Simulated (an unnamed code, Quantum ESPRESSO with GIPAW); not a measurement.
# ²⁹Si MAS NMR of ZnSi₉O₁₉ glass, calculated

The model of silicate glass has 29 atoms (ZnSi₉O₁₉). It was melted and quenched by classical molecular dynamics and then relaxed with PBE. GIPAW shieldings (PBE, Quantum ESPRESSO) of its 9 Si atoms became shifts by a line fitted to 11 measured values of crystals (zero: tetramethylsilane), with a scatter of 1.4 ppm. The spectrum is drawn for fast spinning at 14.1 T, each atom's line broadened by 4 ppm. The legend counts the atoms of each kind, Qⁿ having n bridging oxygens.

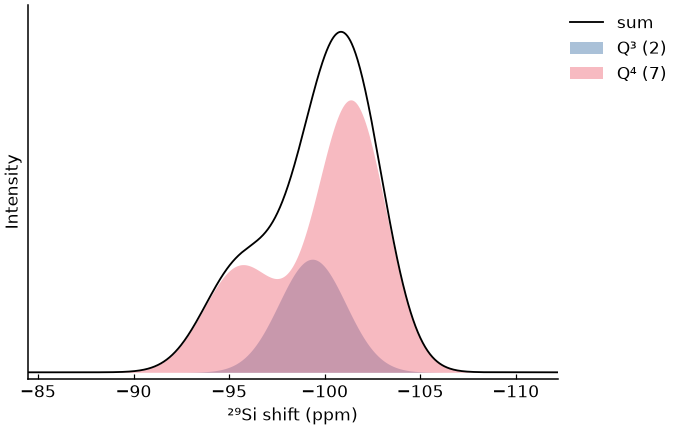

On average the isotropic shift is −99.4 ppm for Q³ and −99.7 ppm for Q⁴. No two atoms of a glass have quite the same surroundings, which spreads their shifts into a band. Its humps here come from there being just 9 atoms. Real glasses cool far more slowly; the model shows how kinds of atom differ, and its counts of them shouldn't be taken over.

Wall times in the study that this comes from, which may hold more runs than are used here (PBE, ZnSi9O19, 29 atoms, k-mesh 2×2×2), on shared hosts:

| program | run | cutoff | hardware | wall time |
| --- | --- | --- | --- | --- |
| unnamed code | cell relaxation | 420 eV | 4 threads of Arm Neoverse V2 | 78 s |
| unnamed code | SCF and fields at the nuclei | 420 eV | 4 threads of Arm Neoverse V2 | 11 s |

Each time is that of one step. Some steps read the files of earlier runs, which need not all be listed here.

[This study's Quantum ESPRESSO runs used a patched development version (8.0dev).]
